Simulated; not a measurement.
# Phonons of MoS₂

A single layer of MoS₂ with a hexagonal cell, 3.1 Å from its lowest to its highest nuclei, with a = 3.141 Å in the plane. Frequencies computed with PBEsol from force constants that density-functional perturbation theory gave on 6 × 6 × 1 wavevectors (a plane-wave cutoff of 420 eV and 12 × 12 × 1 k-points). Acoustic and optical branches have colours of their own. The density of states is smoothed a little.

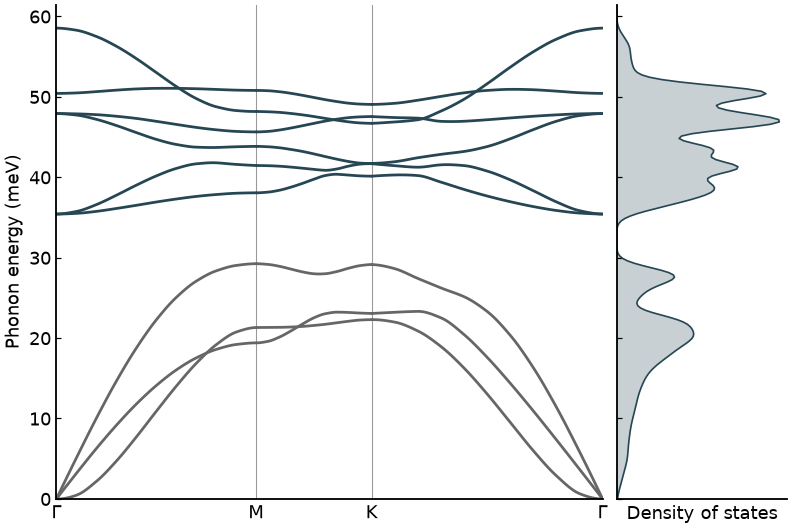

## Read from the plot

1. What is the widest gap in the spectrum on these lines?
2. How many atoms does the primitive cell hold, judging by the number of branches?
3. What is the highest frequency on the path, in meV and in THz?

## Answers

1. It runs from 29.2 to 35.4 meV, with three branches below it.
2. Three: there are 9 branches, three for each atom.
3. 58.5 meV, which is 14.16 THz.

The long-range electric field of polar modes is left out.

Measured cost: 4.2 min on 4 threads of Arm Neoverse V2, shared host (DFPT phonons, PBEsol, MoS2, 3 atoms, k-mesh 12×12×1, cutoff 420 eV, q-mesh 6×6×1).
